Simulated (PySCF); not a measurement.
## C₃H₉OS (charge +1): energy and gradient calculation

The run: energy and gradient calculation of C₃H₉OS, charge +1, SMILES C[S+](C)(C)=O. Method and program: PBE0/def2-SVP, RKS (PySCF 2.14.0).

The geometry comes from this level: GFN2-xTB.

Figures and captions count atoms from 1; PySCF's output counts them from 0.

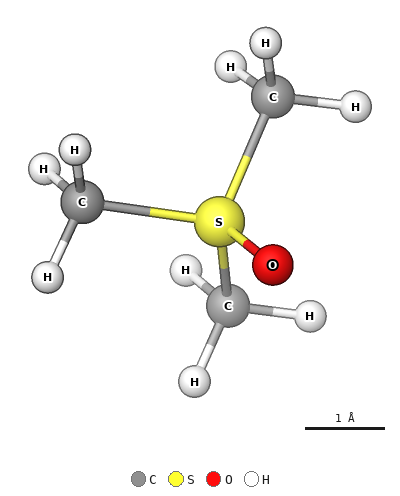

Fig. 1: The structure (ball-and-stick view, seen at a tilt). Bond lengths as drawn: C–H 1.08 to 1.09 Å, C–S 1.80 Å and O–S 1.42 Å.

Input file (run.py)
```python
import pyscf.grad
from pyscf import gto, dft

mol = gto.M(
    atom='''
C   -1.591660   0.471420   0.222440
S    0.129500   0.438230  -0.296970
C    1.130410   0.325790   1.192470
C    0.376100  -1.085410  -1.219100
O    0.466610   1.580650  -1.071310
H   -1.757520   1.365700   0.816590
H   -1.812090  -0.417850   0.802260
H   -2.220110   0.515050  -0.662850
H    0.981350   1.227730   1.779250
H    2.176120   0.262150   0.904400
H    0.837540  -0.550890   1.759350
H    0.112230  -1.932550  -0.596290
H    1.418330  -1.143230  -1.521270
H   -0.246810  -1.056800  -2.108970
''',
    basis='def2-svp',
    charge=1,
    spin=0,
    max_memory=1860,
    verbose=3,
)

mf = dft.RKS(mol)
mf.xc = 'pbe0'
mf.grids.level = 5
mf.conv_tol = 1e-10
mf.kernel()
if not mf.converged:
    mf = mf.newton().run(mf.mo_coeff, mf.mo_occ)

energy = mf.e_tot
print(f'total energy: {energy:.8f} hartree')
grad = mf.Gradients().kernel()
dip = mf.dip_moment()
pop, q = mf.mulliken_pop()
```

Hardware: 1 thread of Intel Xeon (Sapphire Rapids), 16 GiB of memory available, shared host.

Run as:
```bash
OMP_NUM_THREADS=1 python run.py
```

Log
```
converged SCF energy = -592.185925535267
total energy: -592.18592554 hartree
--------------- RKS gradients ---------------
         x                y                z
0 C    -0.0122620563     0.0072206457    -0.0002583144
1 S     0.0087685622     0.0295649635    -0.0200875791
2 C     0.0102691642     0.0061832915     0.0078044029
3 C     0.0039551059    -0.0058385871    -0.0121140115
4 O    -0.0112164281    -0.0380141560     0.0257569126
5 H    -0.0033485998    -0.0087147434    -0.0047666069
6 H     0.0027435835     0.0087572964    -0.0059523276
7 H     0.0012762746     0.0000048989     0.0103510820
8 H     0.0047427137    -0.0093032567    -0.0018111466
9 H    -0.0075196918     0.0006511339     0.0071847941
10 H     0.0025133032     0.0086689846    -0.0061269679
11 H     0.0025594742     0.0090039638    -0.0059198457
12 H    -0.0096712708    -0.0036675258    -0.0000343124
13 H     0.0071896727    -0.0045179973     0.0059790626
----------------------------------------------

WARN: System has nonzero charge 1; the dipole moment is origin-dependent.
Location of origin: [0. 0. 0.]

Dipole moment(X, Y, Z, Debye): -0.58030, -1.97048,  1.33463
 ** Mulliken pop  **
pop of  0 C 1s            1.98552
pop of  0 C 2s            0.91389
pop of  0 C 3s            0.20224
pop of  0 C 2px           0.61714
pop of  0 C 2py           0.75762
pop of  0 C 2pz           0.74917
pop of  0 C 3px           0.19776
pop of  0 C 3py           0.33899
pop of  0 C 3pz           0.34257
pop of  0 C 3dxy          0.00085
pop of  0 C 3dyz          0.00537
pop of  0 C 3dz^2         0.00340
pop of  0 C 3dxz          0.00450
pop of  0 C 3dx2-y2       0.00865
pop of  1 S 1s            1.99926
pop of  1 S 2s            1.98292
pop of  1 S 3s            1.23685
pop of  1 S 4s            0.35330
pop of  1 S 2px           1.97536
pop of  1 S 2py           1.97530
pop of  1 S 2pz           1.97533
pop of  1 S 3px           0.59596
pop of  1 S 3py           0.59283
pop of  1 S 3pz           0.59469
pop of  1 S 4px           0.65784
pop of  1 S 4py           0.51817
pop of  1 S 4pz           0.60082
pop of  1 S 3dxy          0.08229
pop of  1 S 3dyz          0.10281
pop of  1 S 3dz^2         0.10777
pop of  1 S 3dxz          0.09761
pop of  1 S 3dx2-y2       0.13334
pop of  2 C 1s            1.98552
pop of  2 C 2s            0.91389
pop of  2 C 3s            0.20215
pop of  2 C 2px           0.70899
pop of  2 C 2py           0.75831
pop of  2 C 2pz           0.65670
pop of  2 C 3px           0.31081
pop of  2 C 3py           0.33916
pop of  2 C 3pz           0.22924
pop of  2 C 3dxy          0.00207
pop of  2 C 3dyz          0.00427
pop of  2 C 3dz^2         0.00346
pop of  2 C 3dxz          0.00737
pop of  2 C 3dx2-y2       0.00560
pop of  3 C 1s            1.98552
pop of  3 C 2s            0.91390
pop of  3 C 3s            0.20223
pop of  3 C 2px           0.75759
pop of  3 C 2py           0.65373
pop of  3 C 2pz           0.71264
pop of  3 C 3px           0.36649
pop of  3 C 3py           0.20593
pop of  3 C 3pz           0.30692
pop of  3 C 3dxy          0.00158
pop of  3 C 3dyz          0.00788
pop of  3 C 3dz^2         0.00214
pop of  3 C 3dxz          0.00420
pop of  3 C 3dx2-y2       0.00698
pop of  4 O 1s            1.98968
pop of  4 O 2s            1.10934
pop of  4 O 3s            0.77453
pop of  4 O 2px           0.99090
pop of  4 O 2py           0.87942
pop of  4 O 2pz           0.94547
pop of  4 O 3px           0.63772
pop of  4 O 3py           0.46863
pop of  4 O 3pz           0.56876
pop of  4 O 3dxy          0.00454
pop of  4 O 3dyz          0.00613
pop of  4 O 3dz^2         0.00400
pop of  4 O 3dxz          0.00223
pop of  4 O 3dx2-y2       0.00445
pop of  5 H 1s            0.71019
pop of  5 H 2s            0.10415
pop of  5 H 2px           0.00405
pop of  5 H 2py           0.01312
pop of  5 H 2pz           0.00847
pop of  6 H 1s            0.72120
pop of  6 H 2s            0.12315
pop of  6 H 2px           0.00479
pop of  6 H 2py           0.01253
pop of  6 H 2pz           0.00833
pop of  7 H 1s            0.71005
pop of  7 H 2s            0.10401
pop of  7 H 2px           0.00856
pop of  7 H 2py           0.00480
pop of  7 H 2pz           0.01226
pop of  8 H 1s            0.71013
pop of  8 H 2s            0.10391
pop of  8 H 2px           0.00426
pop of  8 H 2py           0.01315
pop of  8 H 2pz           0.00823
pop of  9 H 1s            0.71014
pop of  9 H 2s            0.10419
pop of  9 H 2px           0.01645
pop of  9 H 2py           0.00483
pop of  9 H 2pz           0.00436
pop of  10 H 1s           0.72118
pop of  10 H 2s           0.12320
pop of  10 H 2px          0.00500
pop of  10 H 2py          0.01244
pop of  10 H 2pz          0.00820
pop of  11 H 1s           0.72125
pop of  11 H 2s           0.12311
pop of  11 H 2px          0.00536
pop of  11 H 2py          0.01257
pop of  11 H 2pz          0.00771
pop of  12 H 1s           0.71000
pop of  12 H 2s           0.10404
pop of  12 H 2px          0.01598
pop of  12 H 2py          0.00412
pop of  12 H 2pz          0.00552
pop of  13 H 1s           0.71007
pop of  13 H 2s           0.10414
pop of  13 H 2px          0.00837
pop of  13 H 2py          0.00398
pop of  13 H 2pz          0.01328
 ** Mulliken atomic charges  **
charge of    0C =     -0.12766
charge of    1S =      0.41755
charge of    2C =     -0.12754
charge of    3C =     -0.12772
charge of    4O =     -0.38581
charge of    5H =      0.16002
charge of    6H =      0.13002
charge of    7H =      0.16032
charge of    8H =      0.16032
charge of    9H =      0.16002
charge of   10H =      0.12997
charge of   11H =      0.12999
charge of   12H =      0.16034
charge of   13H =      0.16016
```

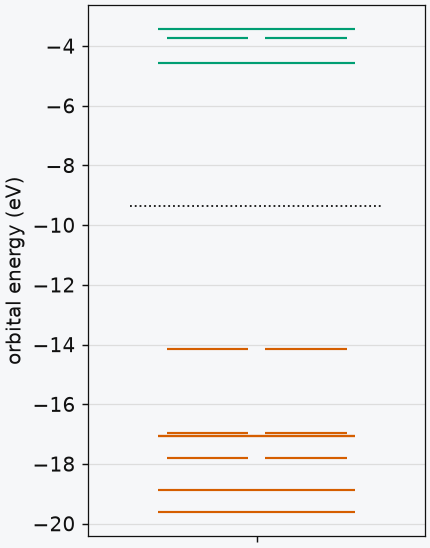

Fig. 2: Orbital energies near the frontier; the dotted line parts filled from empty levels, and levels within 0.02 eV of each other stand side by side. Highest filled −14.14 eV, lowest empty −4.55 eV, 9.59 eV apart.

Key numbers

| quantity | value |
| --- | --- |
| outcome | converged |
| total energy | −592.185926 hartree |
| basis functions | 119 |
| largest force | 2.431 eV/Å |
| HOMO | −14.14 eV |
| LUMO | −4.55 eV |
| wall time | 47 s |
| peak memory | 1.3 GiB |

Further notes kept with the run: dipole of an ion depends on the origin.
